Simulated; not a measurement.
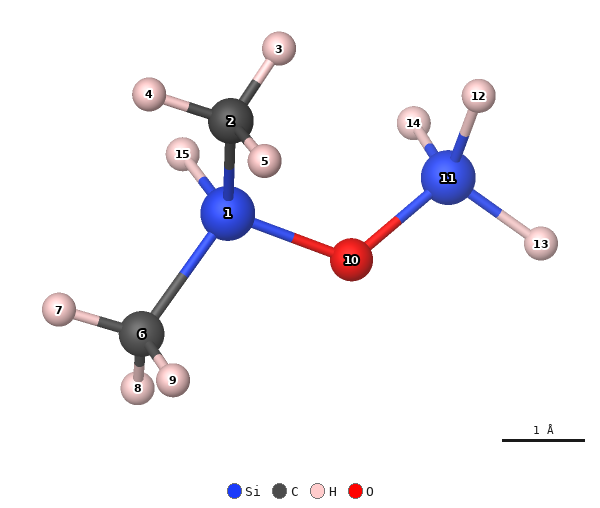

*The input geometry (ball-and-stick view, seen at a tilt; atoms are numbered from 1 in the order of the input).*

Bond lengths as drawn: C–H 1.09 Å, C–Si 1.86 to 1.87 Å, H–Si 1.43 to 1.44 Å and O–Si 1.67 Å.

# Molecular dynamics, with input and output: C2H10OSi2 (part 1 of 2)

C2H10OSi2, computed with RKS BHLYP/STO-3G.

One setting was made poor on purpose. It belongs to a series of runs on one base structure; here: dynamics from the start. Figures and captions count atoms from 1; the log counts them from 0 in places.

**Input**
```yaml
crystal:
  periodic: [false, false, false]
  atoms:
    - { symbol: Si, position_ang: [0.056396, -0.022625, -0.181229] }
    - { symbol: C, position_ang: [-0.196834, -0.18564, 1.660773] }
    - { symbol: H, position_ang: [-1.246075, -0.312358, 1.917862] }
    - { symbol: H, position_ang: [0.339002, -1.051699, 2.04293] }
    - { symbol: H, position_ang: [0.169581, 0.688244, 2.194513] }
    - { symbol: C, position_ang: [1.868498, 0.147854, -0.56707] }
    - { symbol: H, position_ang: [2.425578, -0.714518, -0.206767] }
    - { symbol: H, position_ang: [2.038338, 0.226789, -1.638585] }
    - { symbol: H, position_ang: [2.29259, 1.033995, -0.100272] }
    - { symbol: O, position_ang: [-0.702986, 1.334987, -0.792389] }
    - { symbol: Si, position_ang: [-2.369646, 1.461188, -0.836872] }
    - { symbol: H, position_ang: [-2.944855, 1.463039, 0.47952] }
    - { symbol: H, position_ang: [-2.686757, 2.697919, -1.485392] }
    - { symbol: H, position_ang: [-2.963053, 0.376985, -1.569857] }
    - { symbol: H, position_ang: [-0.458278, -1.21126, -0.808366] }
basis:
  gaussian: { orbitals: STO-3G }
hamiltonian:
  xc: { name: BHLYP }
md:
  timestep: 3.0
  n_steps: 40
  ensemble: nvt_langevin
  temperature: 400.0
  initial_velocities: maxwell_boltzmann
  seed: 11528
  friction: 0.005
```

Command:
```bash
dft run input.yaml --threads 1 --pin off --max-ram 2048MiB --backend cpu --events-out ev --progress --plain --runs-dir out
```

**Log**
```
Engine: dft, aarch64-unknown-linux-gnu
Functional definition: BHLYP
  parameter a = 0.5
  exchange = (1 - a)*b88_x + a*exact_x
  correlation = lyp_c
598 factors; integrals over basis functions are off by at most 2.2e-5 eV
mean field evaluation 1: about -19800.5586 eV, gradient 2.5e1 eV
mean field evaluation 2: about -19801.5338 eV, gradient 2.1e1 eV
mean field evaluation 4: about -19802.7647 eV, gradient 4.7e-1 eV
mean field evaluation 8: about -19802.7663 eV, gradient 6.7e-3 eV
mean field -19802.76629822 eV, -727.7382386623 hartree, gradient 2.9e-5 eV, S^2 0.000000; 0 other end points of the search recorded, 0 dependent functions left out
the calculation of the forces begins
reference -19802.76645131 eV, -727.7382442884 hartree; 29, 29 occupied and 14, 14 virtual orbitals, 598 factors
md step     0: t =     0.00 fs  T =   373.3 K  F+E_penalty+E_count = -19802.76629822 eV  E_kin = 0.723856 eV  (21 SCF iters)
these checks for a lower state are left out or cut short: starts, cluster_reference, orbital_swaps, neighbouring_geometries, increment
598 factors; integrals over basis functions are off by at most 2.1e-5 eV
mean field evaluation 16: about -19801.8644 eV, gradient 1.6e-1 eV
mean field -19801.86456313 eV, -727.7051005091 hartree, gradient 1.3e-5 eV, S^2 0.000000; 0 other end points of the search recorded, 0 dependent functions left out
[... from here on the field's lines of each further geometry are left out, up to the last ...]
md step     1: t =     3.00 fs  T =   192.7 K  F+E_penalty+E_count = -19801.86456313 eV  E_kin = 0.373573 eV  (24 SCF iters)
md step     2: t =     6.00 fs  T =   173.6 K  F+E_penalty+E_count = -19801.16350439 eV  E_kin = 0.336586 eV  (24 SCF iters)
md step     3: t =     9.00 fs  T =   233.2 K  F+E_penalty+E_count = -19799.54506914 eV  E_kin = 0.452116 eV  (23 SCF iters)
md step     4: t =    12.00 fs  T =   776.1 K  F+E_penalty+E_count = -19800.80033190 eV  E_kin = 1.504799 eV  (24 SCF iters)
md step     5: t =    15.00 fs  T = 22743.5 K  F+E_penalty+E_count = -19788.33175512 eV  E_kin = 44.097458 eV  (23 SCF iters)
md step     6: t =    18.00 fs  T = 114345.1 K  F+E_penalty+E_count = -19774.98088577 eV  E_kin = 221.703765 eV  (63 SCF iters)
md step     7: t =    21.00 fs  T = 128668.6 K  F+E_penalty+E_count = -19757.44923484 eV  E_kin = 249.475488 eV  (102 SCF iters)
md step     8: t =    24.00 fs  T = 122405.5 K  F+E_penalty+E_count = -19754.18150436 eV  E_kin = 237.332040 eV  (785 SCF iters)
md step     9: t =    27.00 fs  T = 118596.8 K  F+E_penalty+E_count = -19754.26727506 eV  E_kin = 229.947396 eV  (198 SCF iters)
md step    10: t =    30.00 fs  T = 115076.6 K  F+E_penalty+E_count = -19753.69964641 eV  E_kin = 223.121995 eV  (150 SCF iters)
md step    11: t =    33.00 fs  T = 111596.9 K  F+E_penalty+E_count = -19752.44355181 eV  E_kin = 216.375162 eV  (128 SCF iters)
md step    12: t =    36.00 fs  T = 107656.9 K  F+E_penalty+E_count = -19751.07205055 eV  E_kin = 208.736036 eV  (164 SCF iters)
md step    13: t =    39.00 fs  T = 104048.9 K  F+E_penalty+E_count = -19749.09900235 eV  E_kin = 201.740375 eV  (190 SCF iters)
md step    14: t =    42.00 fs  T = 100926.6 K  F+E_penalty+E_count = -19747.33003878 eV  E_kin = 195.686584 eV  (217 SCF iters)
md step    15: t =    45.00 fs  T = 97444.4 K  F+E_penalty+E_count = -19746.44115507 eV  E_kin = 188.934882 eV  (134 SCF iters)
md step    16: t =    48.00 fs  T = 94432.9 K  F+E_penalty+E_count = -19747.61704995 eV  E_kin = 183.095968 eV  (137 SCF iters)
md step    17: t =    51.00 fs  T = 92632.1 K  F+E_penalty+E_count = -19745.41795134 eV  E_kin = 179.604333 eV  (142 SCF iters)
md step    18: t =    54.00 fs  T = 93041.1 K  F+E_penalty+E_count = -19741.17758028 eV  E_kin = 180.397368 eV  (292 SCF iters)
md step    19: t =    57.00 fs  T = 89419.7 K  F+E_penalty+E_count = -19739.83252873 eV  E_kin = 173.375811 eV  (372 SCF iters)
md step    20: t =    60.00 fs  T = 87533.9 K  F+E_penalty+E_count = -19739.82395834 eV  E_kin = 169.719469 eV  (411 SCF iters)
md step    21: t =    63.00 fs  T = 84752.6 K  F+E_penalty+E_count = -19739.95818549 eV  E_kin = 164.326829 eV  (211 SCF iters)
md step    22: t =    66.00 fs  T = 82135.6 K  F+E_penalty+E_count = -19739.88314780 eV  E_kin = 159.252796 eV  (495 SCF iters)
md step    23: t =    69.00 fs  T = 79611.3 K  F+E_penalty+E_count = -19739.80380305 eV  E_kin = 154.358341 eV  (391 SCF iters)
md step    24: t =    72.00 fs  T = 77016.1 K  F+E_penalty+E_count = -19739.68802750 eV  E_kin = 149.326458 eV  (435 SCF iters)
md step    25: t =    75.00 fs  T = 74405.6 K  F+E_penalty+E_count = -19739.46091204 eV  E_kin = 144.264992 eV  (451 SCF iters)
md step    26: t =    78.00 fs  T = 72221.5 K  F+E_penalty+E_count = -19739.26790199 eV  E_kin = 140.030235 eV  (323 SCF iters)
md step    27: t =    81.00 fs  T = 70498.4 K  F+E_penalty+E_count = -19739.35617975 eV  E_kin = 136.689280 eV  (401 SCF iters)
md step    28: t =    84.00 fs  T = 68725.0 K  F+E_penalty+E_count = -19739.53811228 eV  E_kin = 133.250912 eV  (464 SCF iters)
md step    29: t =    87.00 fs  T = 66862.2 K  F+E_penalty+E_count = -19739.54914976 eV  E_kin = 129.639091 eV  (219 SCF iters)
md step    30: t =    90.00 fs  T = 65078.9 K  F+E_penalty+E_count = -19739.58367642 eV  E_kin = 126.181483 eV  (668 SCF iters)
md step    31: t =    93.00 fs  T = 63119.2 K  F+E_penalty+E_count = -19739.54595329 eV  E_kin = 122.381878 eV  (715 SCF iters)
md step    32: t =    96.00 fs  T = 61061.1 K  F+E_penalty+E_count = -19739.31781376 eV  E_kin = 118.391429 eV  (700 SCF iters)
md step    33: t =    99.00 fs  T = 59157.3 K  F+E_penalty+E_count = -19739.15891695 eV  E_kin = 114.700122 eV  (446 SCF iters)
md step    34: t =   102.00 fs  T = 57690.5 K  F+E_penalty+E_count = -19739.23368219 eV  E_kin = 111.856198 eV  (494 SCF iters)
md step    35: t =   105.00 fs  T = 56153.3 K  F+E_penalty+E_count = -19738.77395188 eV  E_kin = 108.875630 eV  (531 SCF iters)
md step    36: t =   108.00 fs  T = 54340.0 K  F+E_penalty+E_count = -19738.83156297 eV  E_kin = 105.359897 eV  (380 SCF iters)
md step    37: t =   111.00 fs  T = 52688.4 K  F+E_penalty+E_count = -19738.55578391 eV  E_kin = 102.157514 eV  (647 SCF iters)
md step    38: t =   114.00 fs  T = 51731.2 K  F+E_penalty+E_count = -19739.10191135 eV  E_kin = 100.301547 eV  (435 SCF iters)
md step    39: t =   117.00 fs  T = 50195.2 K  F+E_penalty+E_count = -19739.05661334 eV  E_kin = 97.323509 eV  (458 SCF iters)
the calculation of the forces begins
reference -19739.41857327 eV, -725.4102527092 hartree; 29, 29 occupied and 14, 14 virtual orbitals, 544 factors
544 factors; integrals over basis functions are off by at most 1.6e-5 eV
mean field evaluation 1248: about -19605.9951 eV, gradient 3.2e1 eV
mean field evaluation 1280: about -19739.4166 eV, gradient 4.8e-3 eV
mean field evaluation 1312: about -19699.9349 eV, gradient 2.1e0 eV
mean field evaluation 1344: about -19739.4181 eV, gradient 3.8e-4 eV
mean field evaluation 1376: about -19739.4180 eV, gradient 6.5e-3 eV
mean field -19739.41812363 eV, -725.4102361853 hartree, gradient 2.7e-6 eV, S^2 0.000000; 7 other end points of the search recorded, 0 dependent functions left out
the calculation of the forces begins
reference -19739.41857327 eV, -725.4102527092 hartree; 29, 29 occupied and 14, 14 virtual orbitals, 544 factors
md step    40: t =   120.00 fs  T = 48585.7 K  F+E_penalty+E_count = -19739.41812363 eV  E_kin = 94.202865 eV  (718 SCF iters)
```

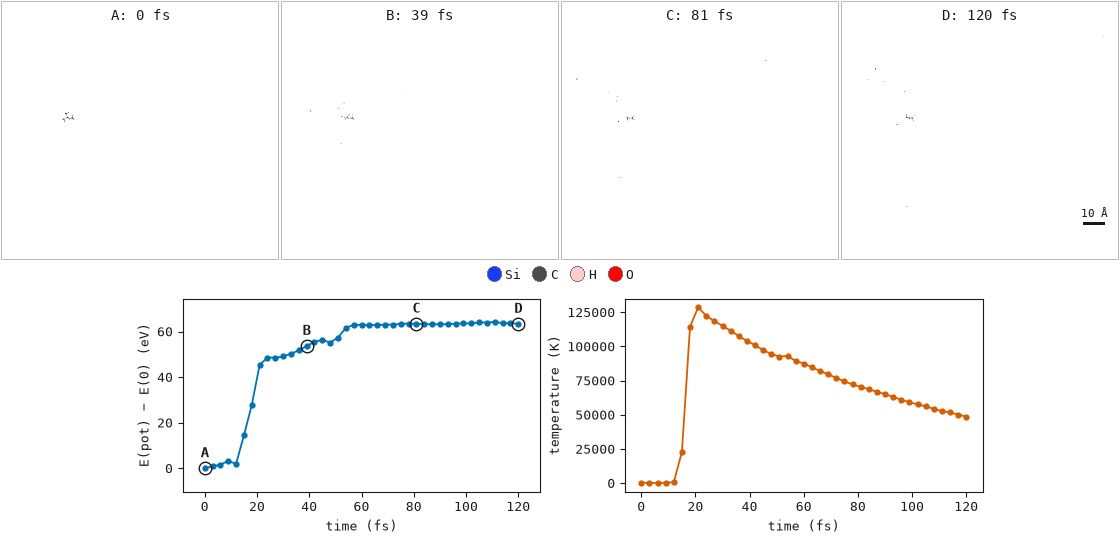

*Frames of the molecular dynamics (ball-and-stick, seen at a tilt) above the curves, on which the letters mark them.*

The trajectory kept here has 41 frames over 120 fs. The temperature starts at 373 K, ranges from 174 to 128669 K and averages 65884 K over the second half. The potential energy ends 63.348 eV above its first value. After an unweighted best fit of the last frame on the first, the root-mean-square displacement is 44.78 Å, and H9 has moved furthest (111.48 Å).

```
Total energy: -19739.41857327 eV, -725.4102527092 hartree
Atom 0 at    -0.301914    -1.160990    -0.309043 Å, force     0.080585    -0.772296     0.480763 eV/Å
Atom 1 at     6.069387     0.025661    -2.418920 Å, force    -0.000729    -0.000193     0.000234 eV/Å
Atom 2 at  -106.896855    13.390673    18.262305 Å, force     0.000092     0.000048     0.000016 eV/Å
Atom 3 at    -2.125168   -43.141194    14.564757 Å, force     0.000705     0.005434     0.000460 eV/Å
Atom 4 at     9.236197    21.613481    17.350308 Å, force     0.000193     0.000053    -0.001073 eV/Å
Atom 5 at    -2.897680    -3.930300    -1.672583 Å, force     0.041747     0.052979     0.024864 eV/Å
Atom 6 at     1.162437   -17.855604    16.703222 Å, force    -0.000707    -0.005434    -0.000458 eV/Å
Atom 7 at    19.423330    24.309409   -39.119644 Å, force    -0.000193    -0.000053     0.001073 eV/Å
Atom 8 at    56.631787    94.275891    46.812613 Å, force    -0.000093    -0.000047    -0.000016 eV/Å
Atom 9 at    -1.119673     0.213469    -0.218695 Å, force    -1.386685     1.219733     0.396585 eV/Å
Atom 10 at    -2.056258     1.522263    -0.683904 Å, force     1.785297    -1.019020    -0.580658 eV/Å
Atom 11 at    -3.123664     1.842043     0.221111 Å, force    -0.202350    -0.387350    -0.125068 eV/Å
Atom 12 at    -1.173148     2.666868    -0.657930 Å, force    -0.261313    -0.114328    -0.208525 eV/Å
Atom 13 at    -2.464986     1.210791    -2.059077 Å, force    -0.222294     0.498194     0.811852 eV/Å
Atom 14 at    -0.729355    -1.703452     1.071612 Å, force     0.165746     0.522281    -0.800051 eV/Å
Dipole moment:    -0.183400     0.211441    -0.138766 e Å
```

**Trajectory as extended XYZ (Å, eV, eV/Å), 14 of the 41 frames kept, from step=0 to step=40**
```
15
Properties=species:S:1:pos:R:3:forces:R:3 step=0 time_fs=0.0 energy=-19802.76630 temperature=373.3
Si    0.0564   -0.0226   -0.1812    0.0023   0.0060  -0.0007
C    -0.1968   -0.1856    1.6608   -0.0014   0.0013  -0.0077
H    -1.2461   -0.3124    1.9179   -0.0081  -0.0017   0.0023
H     0.3390   -1.0517    2.0429    0.0049  -0.0060   0.0018
H     0.1696    0.6882    2.1945    0.0020   0.0055   0.0021
C     1.8685    0.1479   -0.5671    0.0004   0.0010  -0.0018
H     2.4256   -0.7145   -0.2068   -0.0010   0.0007  -0.0006
H     2.0383    0.2268   -1.6386    0.0008   0.0005   0.0012
H     2.2926    1.0340   -0.1003   -0.0002  -0.0009  -0.0004
O    -0.7030    1.3350   -0.7924   -0.0010  -0.0092   0.0048
Si   -2.3696    1.4612   -0.8369    0.0020   0.0012  -0.0059
H    -2.9449    1.4630    0.4795    0.0000   0.0024  -0.0011
H    -2.6868    2.6979   -1.4854    0.0003  -0.0042   0.0031
H    -2.9631    0.3770   -1.5699    0.0000   0.0027   0.0026
H    -0.4583   -1.2113   -0.8084   -0.0009   0.0006   0.0004
15
Properties=species:S:1:pos:R:3:forces:R:3 step=3 time_fs=9.0 energy=-19799.54507 temperature=233.2
Si    0.0754   -0.0167   -0.1755   -1.1649  -0.9277  -0.5750
C    -0.1669   -0.2016    1.6679   -9.0461   0.7352  -1.3395
H    -1.4885   -0.1123    2.0822    6.0902  -0.4938  -2.2191
H     0.1807   -1.0644    2.0757    1.2679  -3.4130   1.2388
H     0.2790    0.5653    2.1437    1.9600   3.4139   2.1758
C     1.8742    0.1324   -0.6042    2.1000   5.0313   6.8190
H     2.3418   -0.7639   -0.2514    0.8022  -0.4810   0.4045
H     1.9802    0.1592   -1.5944    0.7223   0.3297  -5.1405
H     2.5688    1.2182   -0.1035   -3.4505  -5.1674  -2.2011
O    -0.7336    1.3118   -0.7787    0.5054   0.3716   0.0347
Si   -2.3823    1.4830   -0.8428   -0.3840  -0.6594   2.0670
H    -3.0161    1.3822    0.4790    0.5190   0.2213  -0.6149
H    -2.8068    2.7105   -1.3922    0.1888   0.5347  -0.4689
H    -2.9144    0.3851   -1.5275   -0.5162  -0.6465  -0.8828
H    -0.4045   -1.2573   -0.8671    0.4059   1.1510   0.7020
15
Properties=species:S:1:pos:R:3:forces:R:3 step=6 time_fs=18.0 energy=-19774.98089 temperature=114345.1
Si    0.0750   -0.0073   -0.1688   -1.1057  -2.2053   0.4951
C     0.1393   -0.2496    1.6765   -3.8076   7.5638 -18.5695
H    -4.7167    0.4247    2.4110    0.0813   0.0283  -0.0401
H     0.0918   -1.0519    1.8940   -0.8376 -21.0882   6.8480
H     0.3625    0.4516    2.1182    4.8823  14.2700  10.3463
C     1.7429   -0.1355   -0.7748   -6.9395  -8.5374  18.5171
H     2.4859   -0.7167   -0.2715    0.1903  -0.6406   0.4930
H     2.0250    0.1895   -1.4899    7.8746   9.9719 -18.9946
H     4.1854    4.1246    1.3815   -0.0393  -0.0240  -0.0001
O    -0.7476    1.3032   -0.7670    0.3990   0.3751  -0.1389
Si   -2.4083    1.4860   -0.8299    0.0028  -0.1108   1.7736
H    -2.9671    1.3668    0.5407    0.2684   0.1098  -1.1200
H    -2.7560    2.7396   -1.4058    0.2277   0.3710   0.0416
H    -2.9616    0.5053   -1.6644   -0.4596  -0.8170  -0.4505
H    -0.3063   -1.2887   -0.8254   -0.7370   0.7333   0.7988
```

Timing: the BHLYP/STO-3G dynamics run behind this (15 atoms in its input) took 10 min (wall time) on one thread of Arm Neoverse V1, with a peak memory of 0.14 GiB. The host was shared, and the program was a development build.
